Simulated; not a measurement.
# ScHF: from a guess to a relaxed structure, part 2 of 2

The task: take a trial cell of ScHF to zero force and stress.

DFT PBE+D3(BJ), scalar-relativistic, plane waves, PAW. Earlier steps stand in the parts before.

## (4) Rough relaxation on the coarse mesh

input.yaml

```yaml
crystal:
  lattice:
    - [3.0315, 0.0, 0.0]
    - [-1.51575, 2.62535601, 0.0]
    - [0.0, 0.0, 5.19913552]
  atoms:
    - { symbol: Sc, position: [0.66666667, 0.33333333, 0.67025277] }
    - { symbol: H, position: [0.0, 0.0, 0.0] }
    - { symbol: F, position: [0.33333333, 0.66666667, 0.43008457], spin: 1.0 }
basis:
  ecutwfc: 420
kpoints:
  mp_grid: { grid: [6, 6, 4] }
hamiltonian:
  xc: pbe
  dispersion: d3bj
scf:
  occupations: { method: gaussian, width: 0.1 }
  lower_state_search: "off"
output:
  forces: true
  stress: true
  eigenvalues: true
  populations: true
magnetization:
  spin_polarized: true
relax:
  adjacent_minimum: "off"
  f_tol: 0.04
  max_steps: 70
  cell: { stress_tol: 0.4 }
```

The run is started by

```sh
dft run input.yaml --threads 1 --pin off --max-ram 2048MiB --backend cpu --events-out ev --progress --plain --runs-dir out
```

What it wrote:

```text
Warning: RAYON_NUM_THREADS=1 ignored (pool sized by the plan → 1); use --threads N
Engine: dft, aarch64-unknown-linux-gnu
Pseudopotentials: kind: paw
Pseudopotential: Sc, paw, valence charge 11, recommended cutoff 420 eV (normal), Sc.paw
Pseudopotential: H, paw, valence charge 1, recommended cutoff 420 eV (normal), H.paw
Pseudopotential: F, paw, valence charge 7, recommended cutoff 420 eV (normal), F.paw
Functional definition: PBE
  parameter kappa = 0.804
  parameter beta = 0.06672455060314922
  exchange = pbe_x(kappa = kappa, mu = beta*pi^2/3)
  correlation = pbe_c(beta = beta)
Crystal: 3 atoms, lattice volume = 41.379 Å³
Basis set: ecut = 420 eV, 761 PW (Γ), exchange–correlation on 48×48×72 points (8 copies of the dense FFT grid, shifted against one another)
Bands: 14, of which v1, the nominal top of the filled ones, is band 10 counted from 1 (9 counted from 0)
Symmetry: 6 space group operations
Space group: P3m1 (ITA 156), of the structure as read, at distance tolerance 3.5e-5 Å
Magnetic group: BNS 156.49 (UNI 1279), of the structure as read, at distance tolerance 3.5e-5 Å
k-points: 24 of 144 (time reversal used)
Non-local potential: Sc, projectors of the file, l = 0: 3, l = 1: 2, l = 2: 3, l = 3: 1
Non-local potential: H, projectors of the file, l = 0: 2, l = 1: 1
Non-local potential: F, projectors of the file, l = 0: 2, l = 1: 2, l = 2: 1
PAW form: soft (Blöchl's): semilocal exchange-correlation on the pseudo side does not see the compensation charge
PAW one-centre angular grid: Sc, 590 points (default); XC on 64 Gauss nodes
PAW one-centre angular grid: H, 110 points (default); XC on 64 Gauss nodes
PAW one-centre angular grid: F, 110 points (default); XC on 64 Gauss nodes
Initial density: superposition of atomic densities (chi_scale 0.1, normalization cell, long waves kept (reshape's long-wave potential 0.32 eV rms))
Starting moments: Σ|m| = 1 μB on 1 of 3 sites
Initial wavefunctions: pseudopotential atomic-orbital guess
Functional: x = pbe(κ = 0.804, μ = 0.2195149727645171), c = pbe(β = 0.06672455060314922)
SCF iter   1: F=—  HF=-2975.497052 eV  |F-HF|=—  |Δ(HF+E_count)|=         —  Δρ=2.84e-1 (↑2.84e-1 ↓2.41e-1)  dr2=1.68e2  dr2_m=2.79e-1  M=0.529 μB ∫|m|=0.728 μB  β_m=0.30  ethr=3.10e-3  ⟨swp⟩=5.3  Hψ=3440  notcnv=0
preconditioner: auto → none  [metal: Δε(μ)=0.045 eV  Ē_g=6.911 eV  σ=0.100 eV  W_gap=0.24  n_scr=8 (ndim 8)  ℏωp=19.1 eV  f_vac=0.000  D(μ)=2.69/eV (n_scr^D=34)  sad-step TF]
SCF iter   2: F=—  HF=-2963.659163 eV  |F-HF|=—  |Δ(HF+E_count)|=    1.18e1  Δρ=1.09e-1 (↑4.69e-2 ↓1.09e-1)  dr2=5.97e0  dr2_m=7.23e-1  M=0.130 μB ∫|m|=0.206 μB  β_m=0.30  ethr=3.10e-3  ⟨swp⟩=4.0  Hψ=2346  notcnv=0  defer=6
SCF iter   3: F=—  HF=-2962.170514 eV  |F-HF|=—  |Δ(HF+E_count)|=    1.49e0  Δρ=6.42e-2 (↑2.21e-2 ↓6.42e-2)  dr2=1.46e0  dr2_m=3.88e-1  M=0.174 μB ∫|m|=0.221 μB  β_m=0.30  ethr=3.10e-3  ⟨swp⟩=2.2  Hψ=1548  notcnv=0
SCF iter   4: F=—  HF=-2961.900023 eV  |F-HF|=—  |Δ(HF+E_count)|=   2.70e-1  Δρ=2.80e-2 (↑2.12e-2 ↓2.80e-2)  dr2=9.02e-2  dr2_m=2.13e-1  M=0.215 μB ∫|m|=0.243 μB  β_m=0.30  ethr=3.10e-3  ⟨swp⟩=2.3  Hψ=1441  notcnv=0
SCF iter   5: F=—  HF=-2961.946317 eV  |F-HF|=—  |Δ(HF+E_count)|=   4.63e-2  Δρ=1.88e-2 (↑1.67e-2 ↓1.88e-2)  dr2=8.31e-3  dr2_m=1.18e-1  M=0.251 μB ∫|m|=0.268 μB  β_m=0.30  ethr=4.75e-4  ⟨swp⟩=2.5  Hψ=1225  notcnv=0
SCF iter   6: F=—  HF=-2961.973759 eV  |F-HF|=—  |Δ(HF+E_count)|=   2.74e-2  Δρ=1.37e-2 (↑1.37e-2 ↓1.29e-2)  dr2=1.31e-3  dr2_m=6.64e-2  M=0.292 μB ∫|m|=0.303 μB  β_m=0.30  ethr=4.37e-5  ⟨swp⟩=2.2  Hψ=1257  notcnv=0
Mixer restart at iter 6: flushing history
spin-set hold released at iteration 6 (site moments contracting): the magnetisation degrees of freedom join the quasi-Newton model from the next iteration; the mixer history was flushed
SCF iter   7: F=—  HF=-2961.986108 eV  |F-HF|=—  |Δ(HF+E_count)|=   1.23e-2  Δρ=1.03e-2 (↑1.03e-2 ↓9.89e-3)  dr2=5.51e-4  dr2_m=3.85e-2  M=0.331 μB ∫|m|=0.339 μB  β_m=0.65  ethr=6.90e-6  ⟨swp⟩=2.1  Hψ=932  notcnv=0
SCF iter   8: F=—  HF=-2962.017011 eV  |F-HF|=—  |Δ(HF+E_count)|=   3.09e-2  Δρ=5.94e-3 (↑5.55e-3 ↓5.94e-3)  dr2=1.48e-3  dr2_m=1.22e-2  M=0.619 μB ∫|m|=0.630 μB  β_m=0.82  ethr=2.90e-6  ⟨swp⟩=3.0  Hψ=1448  notcnv=0
SCF iter   9: F=—  HF=-2962.040579 eV  |F-HF|=—  |Δ(HF+E_count)|=   2.36e-2  Δρ=6.49e-3 (↑6.49e-3 ↓5.85e-3)  dr2=1.19e-3  dr2_m=1.42e-2  M=0.800 μB ∫|m|=0.818 μB  β_m=0.91  ethr=2.90e-6  ⟨swp⟩=2.3  Hψ=1427  notcnv=0
SCF iter  10: F=—  HF=-2962.053497 eV  |F-HF|=—  |Δ(HF+E_count)|=   1.29e-2  Δρ=5.55e-3 (↑3.85e-3 ↓5.55e-3)  dr2=8.61e-3  dr2_m=7.66e-3  M=0.827 μB ∫|m|=0.851 μB  β_m=0.06  ethr=2.90e-6  ⟨swp⟩=2.6  Hψ=1387  notcnv=0  defer=2
SCF iter  11: F=—  HF=-2962.061846 eV  |F-HF|=—  |Δ(HF+E_count)|=   8.35e-3  Δρ=3.11e-3 (↑2.89e-3 ↓3.11e-3)  dr2=6.12e-4  dr2_m=3.12e-3  M=0.871 μB ∫|m|=0.904 μB  β_m=0.10  ethr=2.90e-6  ⟨swp⟩=2.5  Hψ=1308  notcnv=0  defer=2
SCF iter  12: F=—  HF=-2962.070035 eV  |F-HF|=—  |Δ(HF+E_count)|=   8.19e-3  Δρ=1.73e-3 (↑1.73e-3 ↓1.33e-3)  dr2=1.15e-3  dr2_m=5.26e-4  M=0.947 μB ∫|m|=0.995 μB  β_m=0.38  ethr=2.90e-6  ⟨swp⟩=2.3  Hψ=1320  notcnv=0  defer=2
SCF iter  13: F=—  HF=-2962.070249 eV  |F-HF|=—  |Δ(HF+E_count)|=   2.14e-4  Δρ=1.05e-3 (↑1.05e-3 ↓7.54e-4)  dr2=3.09e-4  dr2_m=2.42e-4  M=0.947 μB ∫|m|=0.998 μB  β_m=0.53  ethr=2.90e-6  ⟨swp⟩=2.1  Hψ=1002  notcnv=0  defer=2
SCF iter  14: F=—  HF=-2962.069332 eV  |F-HF|=—  |Δ(HF+E_count)|=   9.18e-4  Δρ=2.29e-3 (↑2.29e-3 ↓1.87e-3)  dr2=6.43e-4  dr2_m=1.47e-3  M=0.976 μB ∫|m|=1.041 μB  β_m=0.76  ethr=1.63e-6  ⟨swp⟩=2.3  Hψ=1157  notcnv=0  defer=3  recentre
SCF iter  15: F=—  HF=-2962.070999 eV  |F-HF|=—  |Δ(HF+E_count)|=   1.67e-3  Δρ=3.84e-4 (↑3.67e-4 ↓3.84e-4)  dr2=1.31e-5  dr2_m=5.02e-5  M=0.966 μB ∫|m|=1.033 μB  β_m=0.80  ethr=1.63e-6  ⟨swp⟩=2.0  Hψ=1137  notcnv=0  defer=2
SCF iter  16: F=—  HF=-2962.071070 eV  |F-HF|=—  |Δ(HF+E_count)|=   7.13e-5  Δρ=9.18e-5 (↑9.18e-5 ↓8.50e-5)  dr2=1.81e-6  dr2_m=2.55e-6  M=0.962 μB ∫|m|=1.029 μB  β_m=0.90  ethr=6.89e-8  ⟨swp⟩=2.1  Hψ=1134  notcnv=0  defer=6
SCF iter  17: F=—  HF=-2962.071077 eV  |F-HF|=—  |Δ(HF+E_count)|=   6.74e-6  Δρ=2.95e-5 (↑2.95e-5 ↓2.71e-5)  dr2=1.02e-6  dr2_m=1.71e-7  M=0.964 μB ∫|m|=1.031 μB  β_m=0.77  ethr=9.53e-9  ⟨swp⟩=2.2  Hψ=1087  notcnv=0  defer=6
iter 18 did not close the SCF: its close was put off for a magnetic moment that had not settled (scf_convergence_deferred on its scf_iter line)
SCF iter  18: F=-2962.071078 eV  HF=-2962.071077 eV  |F-HF|=6.03e-8  |Δ(HF+E_count)|=   2.71e-7  Δρ=9.92e-6 (↑9.92e-6 ↓9.01e-6)  dr2=2.25e-8  dr2_m=2.77e-8  M=0.964 μB ∫|m|=1.032 μB  β_m=0.80  ethr=5.26e-10  ⟨swp⟩=3.8  Hψ=3191  notcnv=0
iter 19 did not close the SCF: its close was put off for a magnetic moment that had not settled (scf_convergence_deferred on its scf_iter line)
SCF iter  19: F=-2962.071078 eV  HF=-2962.071078 eV  |F-HF|=2.85e-9  |Δ(HF+E_count)|=   8.46e-8  Δρ=2.81e-6 (↑2.81e-6 ↓2.80e-6)  dr2=4.60e-9  dr2_m=2.04e-9  M=0.964 μB ∫|m|=1.032 μB  β_m=0.79  ethr=1.18e-10  ⟨swp⟩=1.9  Hψ=2234  notcnv=0
SCF iter  20: F=-2962.071078 eV  HF=-2962.071078 eV  |F-HF|=4.21e-10  |Δ(HF+E_count)|=   7.78e-9  Δρ=1.35e-6 (↑1.35e-6 ↓1.16e-6)  dr2=1.43e-9  dr2_m=3.77e-10  M=0.964 μB ∫|m|=1.032 μB  ethr=2.42e-11  ⟨swp⟩=1.1  Hψ=1967  notcnv=0
SCF 1 converged in 20 iterations: F = -2962.071078 eV  dr2 = 1.43e-9
relax step   1: F+E_penalty+E_count = -2962.07107754 eV  Δ(F+E_penalty+E_count) = +0.000e0 eV  max|allowed force component| = 1.793e0 eV/Å  Δτ_max = 0.0000 Å  P = -2.105 GPa  Ω = 41.379 Å³  (20 SCF iters, dr2 threshold 1.00e-7 eV, accepted)
[... from here on, the SCF cycles and remarks between the steps are left out ...]
relax step   2: F+E_penalty+E_count = -2962.65838768 eV  Δ(F+E_penalty+E_count) = -5.873e-1 eV  max|allowed force component| = 1.261e0 eV/Å  Δτ_max = 0.1953 Å  P = -1.657 GPa  Ω = 40.473 Å³  energy of the carried Pulay correction = +1.946e-3 eV  (11 SCF iters, dr2 threshold 3.00e-7 eV, accepted)
relax step   3: F+E_penalty+E_count = -2962.93561776 eV  Δ(F+E_penalty+E_count) = -2.772e-1 eV  max|allowed force component| = 3.218e-1 eV/Å  Δτ_max = 0.1949 Å  P = +1.272 GPa  Ω = 39.666 Å³  energy of the carried Pulay correction = +3.715e-3 eV  (10 SCF iters, dr2 threshold 3.00e-7 eV, accepted)
relax step   4: F+E_penalty+E_count = -2962.99007090 eV  Δ(F+E_penalty+E_count) = -5.445e-2 eV  max|allowed force component| = 8.161e-2 eV/Å  Δτ_max = 0.1024 Å  P = -0.659 GPa  Ω = 41.584 Å³  energy of the carried Pulay correction = -4.356e-4 eV  (9 SCF iters, dr2 threshold 3.00e-7 eV, accepted)
relax step   5: F+E_penalty+E_count = -2962.99498661 eV  Δ(F+E_penalty+E_count) = -4.916e-3 eV  max|allowed force component| = 1.504e-3 eV/Å  Δτ_max = 0.0120 Å  P = -0.135 GPa  Ω = 40.922 Å³  energy of the carried Pulay correction = +9.747e-4 eV  (9 SCF iters, dr2 threshold 3.00e-7 eV, accepted)
relax step   6: F+E_penalty+E_count = -2962.99770713 eV  Δ(F+E_penalty+E_count) = -2.721e-3 eV  max|allowed force component| = 1.840e-2 eV/Å  Δτ_max = 0.0166 Å  P = +0.075 GPa  Ω = 40.207 Å³  energy of the carried Pulay correction = +2.525e-3 eV  (8 SCF iters, dr2 threshold 3.00e-7 eV, accepted)
relax step   7: F+E_penalty+E_count = -2963.00272131 eV  Δ(F+E_penalty+E_count) = -5.014e-3 eV  max|allowed force component| = 1.804e-2 eV/Å  Δτ_max = 0.0000 Å  P = +0.266 GPa  Ω = 40.207 Å³  stress off target by 4.76e-1 GPa  SCF on the basis re-selected at this cell (its energy is not comparable with the rows above)  (7 SCF iters)
relax step   8: F+E_penalty+E_count = -2963.00303819 eV  Δ(F+E_penalty+E_count) = -3.169e-4 eV  max|allowed force component| = 1.271e-1 eV/Å  Δτ_max = 0.0217 Å  P = -0.318 GPa  Ω = 39.917 Å³  energy of the carried Pulay correction = +6.659e-4 eV  (9 SCF iters, dr2 threshold 3.00e-7 eV, rejected (line search))
relax step   9: F+E_penalty+E_count = -2963.00343289 eV  Δ(F+E_penalty+E_count) = -7.116e-4 eV  max|allowed force component| = 5.898e-3 eV/Å  Δτ_max = 0.0052 Å  P = +0.019 GPa  Ω = 40.142 Å³  energy of the carried Pulay correction = +1.541e-4 eV  (9 SCF iters, accepted)
relax step  10: F+E_penalty+E_count = -2963.00323943 eV  Δ(F+E_penalty+E_count) = +1.935e-4 eV  max|allowed force component| = 5.910e-3 eV/Å  Δτ_max = 0.0000 Å  P = +0.012 GPa  Ω = 40.142 Å³  stress off target by 1.62e-1 GPa  SCF on the basis re-selected at this cell (its energy is not comparable with the rows above)  (4 SCF iters)
basis re-selected at this cell: Δ(F+E_penalty+E_count) = +1.935e-4 eV, ΔP = -0.007 GPa vs the last step (what re-selecting the basis moved, of the pressure what is left beyond the Pulay correction that the steps carried, after the strain that the cell walked since its last selection, with what the two solves' SCF thresholds leave and, on support functions, any second-order correction that the steps lacked; it is no measure of the basis error at this ecutwfc). This SCF's stress stands 1.62e-1 GPa from its target on what of the cell is left free (relax.cell.stress_tol is 4.00e-1 GPa) and its largest allowed force component is 5.91e-3 eV/Å (relax.f_tol is 4.00e-2 eV/Å): within both
SCF converged after 4 iterations
Magnetization: 0.9267 μB (9.9633 up, 9.0367 down)
Absolute magnetization: 0.9480 μB (∫|ρ↑−ρ↓|, with the PAW one-centre terms)
Spin contamination: 0.0020 ħ² per cell (⟨S²⟩ above its minimum at these occupations)
Per-site moments (μB) at R_I (Å): [(0.37307858986481307, 0.8303247711974107), (0.017608104958328836, 0.8303247711974107), (0.025333824072357417, 0.8996132978096812)]
Free energy (F): -2963.003239 eV
Harris-Foulkes:  -2963.003239 eV  (|F-HF|=5.59e-9)
Internal energy: -2962.999047 eV  (E = F + TS)
E sigma→0 (E₀):  -2963.001143 eV
Entropy (-TS):   -0.004192 eV (-1.397 meV/atom)
Fermi energy:    7.590176 eV
--- Per-component energies (eV) ---
  E_band       = -238.885369
  E_kinetic    = 484.279709
  E_local      = -1773.773713  (includes V_loc(G=0)·N_el)
  E_nonlocal   = 157.691258
  E_hartree    = 660.384132
  E_xc         = -194.479293
  E_vxc        = -244.840507  (∫ρ·V_xc dr)
  E_paw        = -1156.714671  (= ΣΔE_a)
  E_vpaw       = -183.011190  (= ΣTr[D̂ρ^β])
  E_aug_tail   = 0.000823  (compensation charges beyond the density's cutoff)
  E_ewald      = -1139.953093
  E_disp       = -0.434199  (pairwise vdW)
  E_smearing   = -0.004192  (= −TS)
  E_closure    = -0.000000  (closes the sum)
  Σ components = -2963.003239   (vs F -2963.003239, Δ=0.00e0)
--- Forces (eV/Å), atoms counted from 1 ---
  atom   1  Sc    -0.00000000    -0.00000000    -0.00439983
  atom   2  H      0.00000000     0.00000000     0.00591343
  atom   3  F      0.00000000    -0.00000000    -0.00150382
  max |Σ_I F_I| component: 9.78e-6 eV/Å
--- Stress (GPa, compression-positive) ---
        0.098922      -0.000000       0.000000
       -0.000000       0.098922       0.000000
        0.000000       0.000000      -0.162228
  P = ⅓ Tr σ = 0.0119 GPa (0.119 kbar)
--- Band table (eV; the first three rows and the last of 48) ---
  k-point 0 ↑: bands = ["-43.0110", "-21.9543", "-21.4230", "-21.4230", "-18.2208", "-0.5353", "0.1984", "0.1984", "1.4080", "7.7960", "8.4585", "8.4585", "9.9188", "9.9188"]
  k-point 1 ↑: bands = ["-43.0109", "-21.9602", "-21.4229", "-21.4229", "-18.2124", "-0.8405", "0.1997", "0.1997", "1.9820", "7.6903", "8.4443", "8.4443", "9.9050", "9.9050"]
  k-point 2 ↑: bands = ["-43.0108", "-21.9660", "-21.4228", "-21.4228", "-18.2039", "-1.0632", "0.2013", "0.2013", "2.5250", "7.4981", "8.4305", "8.4305", "9.8908", "9.8908"]
  k-point 23 ↓: bands = ["-42.4276", "-21.4889", "-21.2224", "-21.1940", "-17.9486", "-0.4586", "-0.0475", "0.2179", "2.9073", "8.3009", "9.4248", "9.8297", "10.7127", "12.6843"]
--- Relaxed structure (8 steps of the walk, 7 accepted, 2 SCFs on fresh bases) ---
  F+E_penalty+E_count = -2963.00323943 eV   max|allowed force component| = 5.910e-3 eV/Å   (the final SCF, on the basis selected at the relaxed cell)
  cell:  # Å, volume = 40.1416 Å³
    - [3.1677543642921195, 1.3503999304871166e-32, -2.5887093134353983e-17]
    - [-1.5838771821460598, 2.743355752426001, 1.2943546567176993e-17]
    - [-4.4397329858049224e-17, 6.947958680755842e-33, 4.619134458441444]
  atoms:
    - { symbol: Sc, position: [0.6666666666666666, 0.3333333333333333, 0.7251692936412562] }
    - { symbol: H, position: [-2.0405428054178128e-17, -8.45664067015994e-34, -0.09280952417310286] }
    - { symbol: F, position: [0.3333333333333333, 0.6666666666666666, 0.4679775705318466] }
--- Löwdin populations: 3 sites ---
  site symbol       q [e]    m [muB]
     0     Sc     10.1383     0.8885
     1      H      1.3125    -0.0146
     2      F      7.4743     0.0184
  spilling = 0.003940 (of n_electrons = 19.000000)
```

Run time: 39 s. Hardware: 1 thread of Arm Neoverse V2, shared host; peak memory 0.32 GiB.

Relaxation path:

| step | energy from step 1 (eV/cell) | largest force component (eV/Å) | pressure (GPa) | volume (Å³) |
| --- | --- | --- | --- | --- |
| 1 | 0.0000 | 1.7927 | -2.11 | 41.38 |
| 2 | -0.5873 | 1.2613 | -1.66 | 40.47 |
| 3 | -0.8645 | 0.3218 | 1.27 | 39.67 |
| 4 | -0.9190 | 0.0816 | -0.66 | 41.58 |
| 5 | -0.9239 | 0.0015 | -0.13 | 40.92 |
| 6 | -0.9266 | 0.0184 | 0.08 | 40.21 |
| 7 | -0.9316 | 0.0180 | 0.27 | 40.21 |
| 8 | -0.9320 | 0.1271 | -0.32 | 39.92 |
| 9 | -0.9324 | 0.0059 | 0.02 | 40.14 |
| 10 | -0.9322 | 0.0059 | 0.01 | 40.14 |

Step 1 is the start. Steps 7, 10 each repeat the geometry before them on a plane-wave basis chosen anew, so the energy can jump there without any move. Step 8 was tried and not accepted.

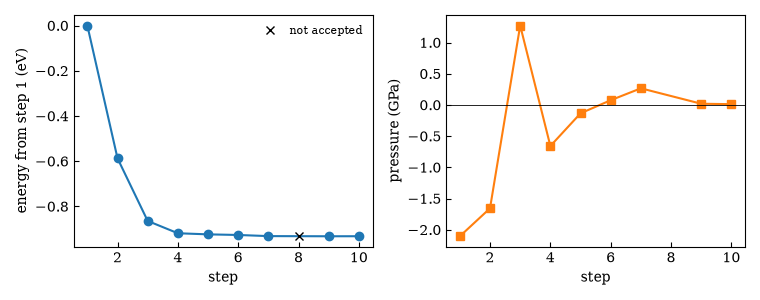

Energy and pressure along the relaxation.

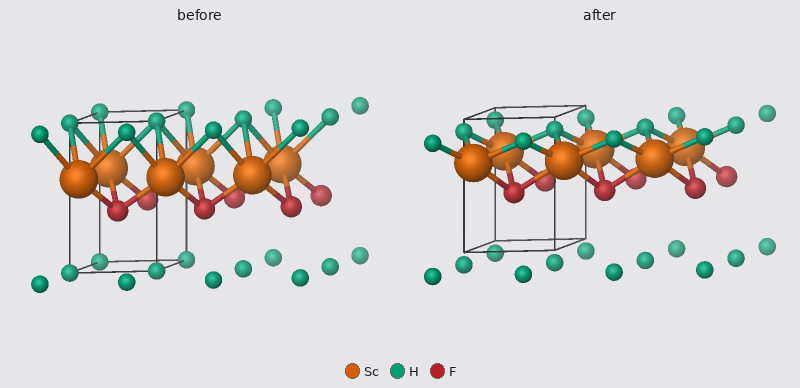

Before and after, at one scale.

|  | before | after | change |
| --- | --- | --- | --- |
| a (Å) | 3.031 | 3.168 | +4.5 % |
| b (Å) | 3.031 | 3.168 | +4.5 % |
| c (Å) | 5.199 | 4.619 | -11.2 % |
| volume (Å³/atom) | 13.79 | 13.38 | -3.0 % |
| shortest distance (Å) | 2.150 | 2.013 | -6.4 % |
| space group (0.01 Å) | P3m1 | P3m1 | same |

Forces and stress were held to the start's 6 operations: a distortion of lower symmetry was not tested.

Site by site:

```tsv
atom	moment in the atom's sphere (μB)	Löwdin electrons
Sc1	0.37	10.14
H2	0.02	1.31
F3	0.03	7.47
```

## (5) Full relaxation

The end of the coarse run is made exact in the group found at a tolerance of 0.06 Å and reduced to its primitive cell.

input.yaml

```yaml
crystal:
  lattice:
    - [3.1677543643, 0.0, 0.0]
    - [-1.5838771821, 2.7433557524, 0.0]
    - [0.0, 0.0, 4.6191344584]
  atoms:
    - { symbol: Sc, position: [0.6666666667, 0.3333333333, 0.7251692936], spin: 0.41 }
    - { symbol: H, position: [0.0, 0.0, 0.9071904758] }
    - { symbol: F, position: [0.3333333333, 0.6666666667, 0.4679775705] }
basis:
  ecutwfc: 420
kpoints:
  mp_grid: { grid: [18, 18, 10] }
hamiltonian:
  xc: pbe
  dispersion: d3bj
scf:
  occupations: { method: gaussian, width: 0.1 }
output:
  forces: true
  stress: true
  eigenvalues: true
  populations: true
magnetization:
  spin_polarized: true
relax:
  adjacent_minimum: "off"
  f_tol: 0.01
  max_steps: 80
  cell: { stress_tol: 0.05 }
```

The run is started by

```sh
dft run input.yaml --threads 1 --pin off --max-ram 2048MiB --backend cpu --events-out ev --progress --plain --runs-dir out
```

What it wrote, shortened:

```text
Warning: RAYON_NUM_THREADS=1 ignored (pool sized by the plan → 1); use --threads N
[...]
Pseudopotentials: kind: paw
Pseudopotential: Sc, paw, valence charge 11, recommended cutoff 420 eV (normal), Sc.paw
Pseudopotential: H, paw, valence charge 1, recommended cutoff 420 eV (normal), H.paw
Pseudopotential: F, paw, valence charge 7, recommended cutoff 420 eV (normal), F.paw
Functional definition: PBE
[...]
Crystal: 3 atoms, lattice volume = 40.142 Å³
Basis set: ecut = 420 eV, 783 PW (Γ), exchange–correlation on 48×48×64 points (8 copies of the dense FFT grid, shifted against one another)
Bands: 14, of which v1, the nominal top of the filled ones, is band 10 counted from 1 (9 counted from 0)
Symmetry: 6 space group operations
Space group: P3m1 (ITA 156), of the structure as read, at distance tolerance 3.4e-5 Å
Magnetic group: BNS 156.49 (UNI 1279), of the structure as read, at distance tolerance 3.4e-5 Å
[...]
--- Relaxed structure (4 steps of the walk, 4 accepted, 2 SCFs on fresh bases) ---
  F+E_penalty+E_count = -2963.00366267 eV   max|allowed force component| = 4.680e-4 eV/Å   (the final SCF, on the basis selected at the relaxed cell)
  cell:  # Å, volume = 39.8007 Å³
    - [3.1676233789394423, -2.8866203720732215e-11, -1.4859156964742841e-18]
    - [-1.583811689444722, 2.7432423157974917, 1.484747342362672e-18]
    - [-2.166722418006515e-18, 1.2489905511636296e-18, 4.580292113853305]
  atoms:
    - { symbol: Sc, position: [0.6666666666666667, 0.33333333333333337, 0.7253306214267146] }
    - { symbol: H, position: [1.150795085066186e-19, -1.150795085066172e-19, 0.9093230292099994] }
    - { symbol: F, position: [0.33333333333333337, 0.6666666666666667, 0.46568368926328657] }
--- Löwdin populations: 3 sites ---
  site symbol       q [e]    m [muB]
     0     Sc     10.1393     0.8634
     1      H      1.3121    -0.0145
     2      F      7.4745     0.0182
  spilling = 0.003897 (of n_electrons = 19.000000)
```

Run time: 4 min. Hardware: 1 thread of Arm Neoverse V2, shared host; peak memory 0.68 GiB.

Step by step:

| step | energy from step 1 (eV/cell) | largest force component (eV/Å) | pressure (GPa) | volume (Å³) |
| --- | --- | --- | --- | --- |
| 1 | 0.0000 | 0.0112 | 0.00 | 40.14 |
| 2 | -0.0006 | 0.0117 | -0.04 | 39.95 |
| 3 | -0.0008 | 0.0039 | -0.01 | 39.89 |
| 4 | -0.0002 | 0.0038 | -0.04 | 39.89 |
| 5 | -0.0005 | 0.0005 | 0.00 | 39.80 |
| 6 | -0.0003 | 0.0005 | -0.01 | 39.80 |

Step 1 is the start. Steps 4, 6 each repeat the geometry before them on a plane-wave basis chosen anew, so the energy can jump there without any move.

|  | before | after | change |
| --- | --- | --- | --- |
| a (Å) | 3.168 | 3.168 | 0.0 % |
| b (Å) | 3.168 | 3.168 | 0.0 % |
| c (Å) | 4.619 | 4.580 | -0.8 % |
| volume (Å³/atom) | 13.38 | 13.27 | -0.8 % |
| shortest distance (Å) | 2.013 | 2.014 | 0.0 % |
| space group (0.01 Å) | P3m1 | P3m1 | same |

The run keeps the 6 symmetry operations of the start, so it could not have lowered the symmetry.

Per atom:

```tsv
atom	moment in the atom's sphere (μB)	Löwdin electrons
Sc1	0.36	10.14
H2	0.02	1.31
F3	0.03	7.47
```

## (6) What came out

This closing draws on all 2 parts. Changes of volume or cell count from the first structure of part 1.

| quantity | value |
| --- | --- |
| symmetry at the end (tolerance 0.05 Å) | space group P3m1 (No. 156) |
| conventional cell | a = 3.168 Å, b = 3.168 Å, c = 4.580 Å, α = 90.00°, β = 90.00°, γ = 120.00° |
| volume | 13.27 Å³/atom |
| energy over the elements (uncorrected; H, N, O, F and Cl as molecules) | -1.77 eV/atom |
| gap on the mesh | none (metal) |
| total moment | 0.90 μB/cell |

What this shows: The space group P3m1 (No. 156) is kept, and the volume per atom shrinks by 3.8 % from the first guess. A negative formation energy is needed for stability but isn't enough; other structures and compounds were not set against it here. No finished test with a distortion of lower symmetry is shown, so the end may be a saddle point. Other magnetic orders were not searched.
